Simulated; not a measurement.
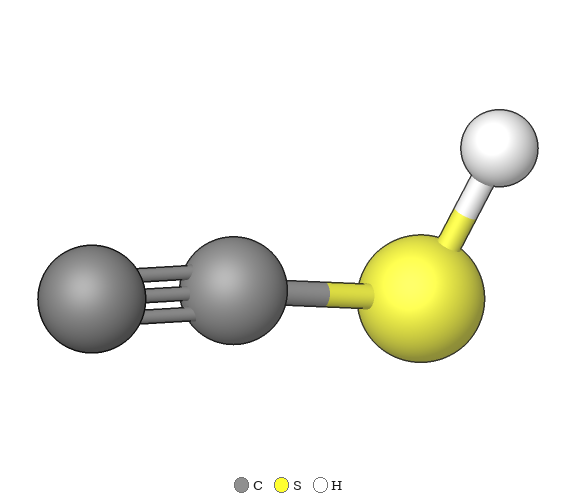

The species has charge −1 and is a spin singlet. The computed structure is the end point of a PBE0-D4/def2-TZVPD optimisation. No frequency run is at hand to confirm it as a minimum. Properties computed with RKS PBE0-D4/def2-TZVPPD.

Q: Give the HOMO energy (Kohn–Sham orbital) at this level.

A: −0.70 eV.

Timing: the PBE0-D4/def2-TZVPPD run behind this (4 atoms in its input) needed 1.9 s of wall time on 2 threads of Arm Neoverse V1. The host was shared, so the time is rough. The program was a development build.
